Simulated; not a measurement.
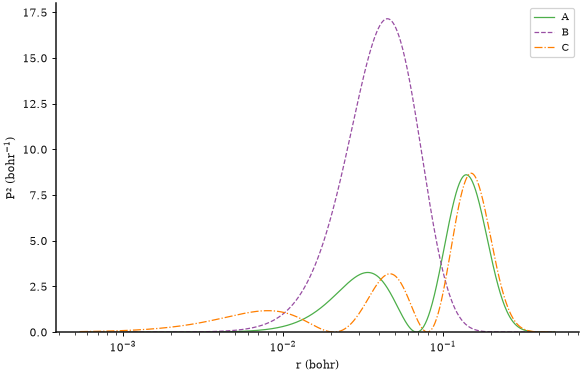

Np⁷⁹⁺ (Z = 93, 14 electrons); electrons: [Ne] 3s2 3p2 (high spin). Method: non-relativistic Kohn-Sham, LB94 model potential, spin-polarised, spherical densities, point nucleus; computed with the in-house radial solver.

The plot shows the radial probability densities P² of 3p up, 3s up and 2p up.

Question: Which curve belongs to which orbital?

Answer: A is 3p up; B is 2p up; C is 3s up. 2p up: outer maximum at 0.0448 bohr, ⟨r⟩ = 0.0565 bohr, 0 nodes, eigenvalue −24.48 keV; 3p up: outer maximum at 0.139 bohr, ⟨r⟩ = 0.147 bohr, 1 node, eigenvalue −10.34 keV; 3s up: outer maximum at 0.150 bohr, ⟨r⟩ = 0.156 bohr, 2 nodes, eigenvalue −10.52 keV.

Time and hardware: the run behind this took 0.19 s of wall time on one thread (processor not recorded).
